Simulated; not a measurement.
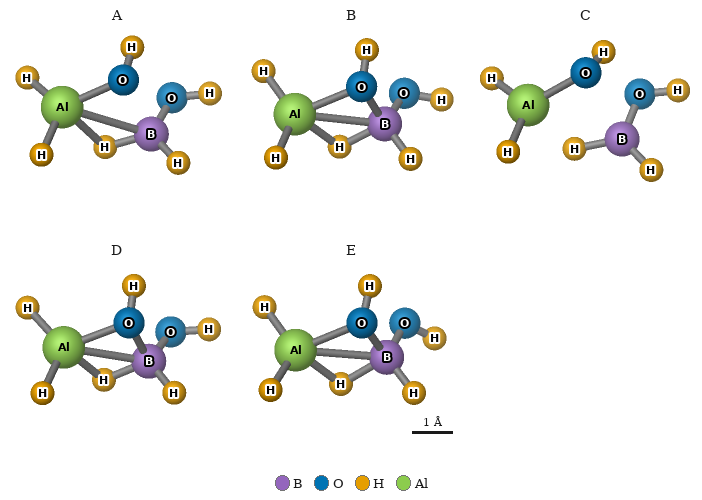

5 geometries from one relaxation of AlBH$_{6}$O$_{2}$, in shuffled order. The picture is a ball-and-stick view, seen at a tilt.

The run was meant to prepare an end point of a later path (reaction) calculation, from a guessed geometry; whether the relaxed structure still is that end point isn't judged here.

These are results of RKS PBE0/6-31G*, not measurements. Settings: no spin polarisation; force threshold 0.03 eV/Å; at most 50 steps.

**Order the frames from highest to lowest energy.**

C, A, D, B, E. They are steps 0, 2, 4, 7, 17, at +18.0 kcal/mol, +13.6 kcal/mol, +5.40 kcal/mol, +1.22 kcal/mol relative to the last. The energy falls by 18.0 kcal/mol in 15 accepted moves (17 points after the start). The largest force component goes from 1 to 0.029 eV/Å. The line search rejected the trial steps at points 9, 12 of the run, counted from 0. The largest move after the best rigid fit is that of an H atom, 0.65 Å. Largest moves by element: H 0.65 Å, B 0.59 Å, O 0.52 Å, Al 0.35 Å. Some distances before and after: B–O 2.599 → 1.536 Å, Al–B 2.789 → 2.361 Å, Al–H 2.107 → 1.729 Å, B–H 1.226 → 1.390 Å. New bonds form, among them: Al–H (2.11 → 1.73 Å), B–O (2.60 → 1.54 Å). Among the angles between lasting bonds that change: H–B–H 121.5° → 102.5°, O–Al–H 120.1° → 110.2°, O–B–H 114.9° → 110.4°. Among other motions, torsion angles change about Al–O by about 45°. The run took 53 s on 1 thread of Arm Neoverse V2, on a shared host, peak memory 0.14 GiB.
